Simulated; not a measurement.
**GeH₄Se₃ (SMILES [SeH][GeH]([SeH])[SeH]): density, localisation and related maps**

Input

```
crystal:
  periodic: [false, false, false]
  atoms:
    - {symbol: Ge, position_ang: [-0.198103, 0.350834, 0.580776]}
    - {symbol: Se, position_ang: [-1.475639, 1.788722, -0.773219]}
    - {symbol: Se, position_ang: [2.135444, 0.432726, 0.268383]}
    - {symbol: Se, position_ang: [-1.003259, -1.819720, 0.145027]}
    - {symbol: H, position_ang: [-1.159543, 1.020866, -1.988007]}
    - {symbol: H, position_ang: [-0.429649, 0.828022, 2.025223]}
    - {symbol: H, position_ang: [2.038846, -0.203236, -1.054807]}
    - {symbol: H, position_ang: [0.184002, -2.455312, 0.740826]}
basis:
  gaussian:
    orbitals: def2-SVPD
hamiltonian:
  xc: {name: PBE0}
output:
  forces: true
  orbitals: {seedname: orbitals}
```

Launched as:

```sh
dft run input.yaml --threads 2 --pin off --max-ram 6090MiB --events-out events.jsonl --progress --plain --runs-dir runs
```

Geometry: PBE0-D4/def2-SVP.

All numbers below come from isolated molecule in a Gaussian basis; Kohn-Sham density functional theory, functional PBE0.

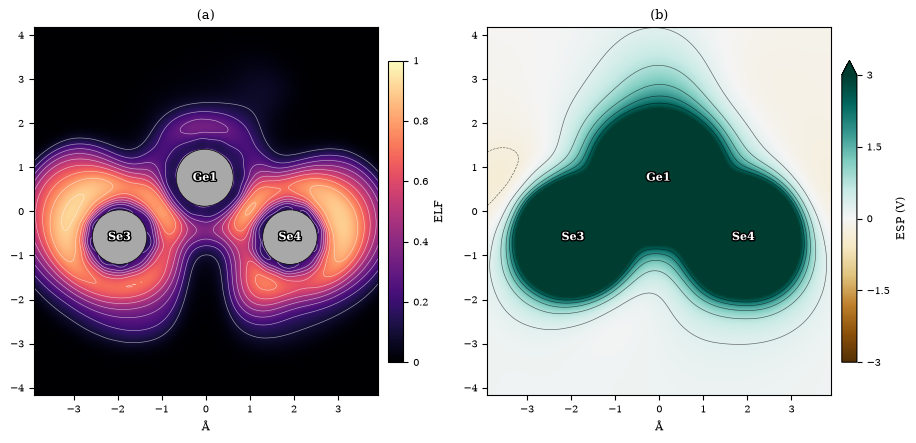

Figure 1. (a) ELF; (b) electrostatic potential on the plane of atoms Se3, Ge1 and Se4. Grey discs cover the atomic cores in the ELF map.

**What does the map show?**

The plane passes through Ge and Se nuclei.
Ge–Se (2.36 Å): the ELF peaks at about 0.80 in the valence shell of Se, 1.1 Å from its nucleus, and is about 0.80 at the midpoint.
The ELF also peaks beside Se4 and Se3, away from the bonds: lone-pair regions.
Outside the dense part of the molecule the potential is most negative (−0.4 V) near Se3.

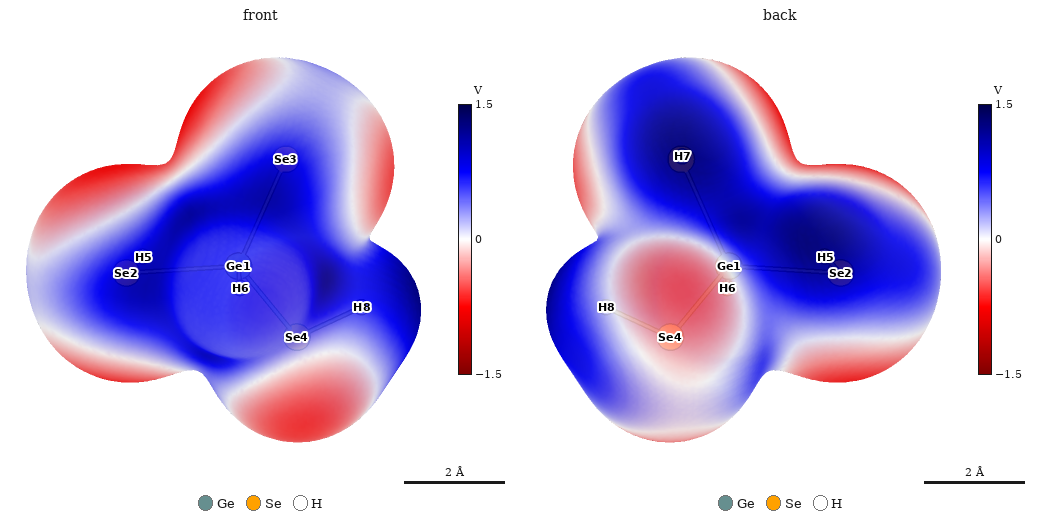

Figure 2. The molecular electrostatic potential painted on the density surface at 0.002 e/bohr³, seen from the front and from behind; the colour scale runs from red (negative) to blue (positive).

**Where is the surface potential most negative and most positive?**

The most negative region (about −0.7 V) lies over Se2 and Se3, the most positive (about +1.3 V) over H5 and H7.

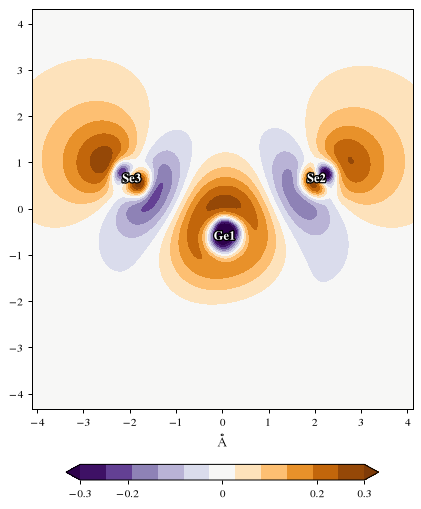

Figure 3. The LUMO on the plane of atoms Se2, Ge1 and Se3 (values in Å⁻³ᐟ²; the overall sign is arbitrary).

**What is the character of this orbital?**

Its weight (Hirshfeld) is mainly on Ge1 (about 25 %), Se3 (about 25 %), Se4 (about 20 %) and Se2 (about 20 %). Its energy is −1.69 eV.

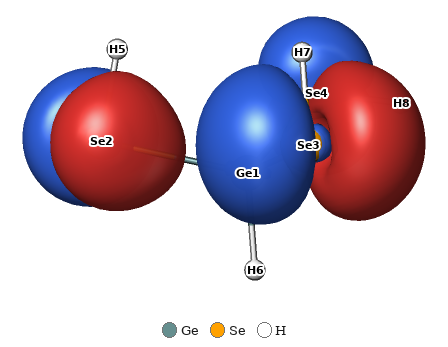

Figure 4. The HOMO at ±0.1 Å⁻³ᐟ² (red and blue are the two phases), seen from one side.

**Where does this orbital lie, and at what energy?**

By Hirshfeld shares it lies mainly on Se3 (about 50 %), Se2 (about 30 %) and Se4 (about 15 %). Its energy is −7.06 eV.

Timing: the run behind this (8 atoms in its input) needed 4.8 s (wall time) on 2 threads of AMD EPYC 9R45 (Zen 5). The host was shared, and the program was a development build.
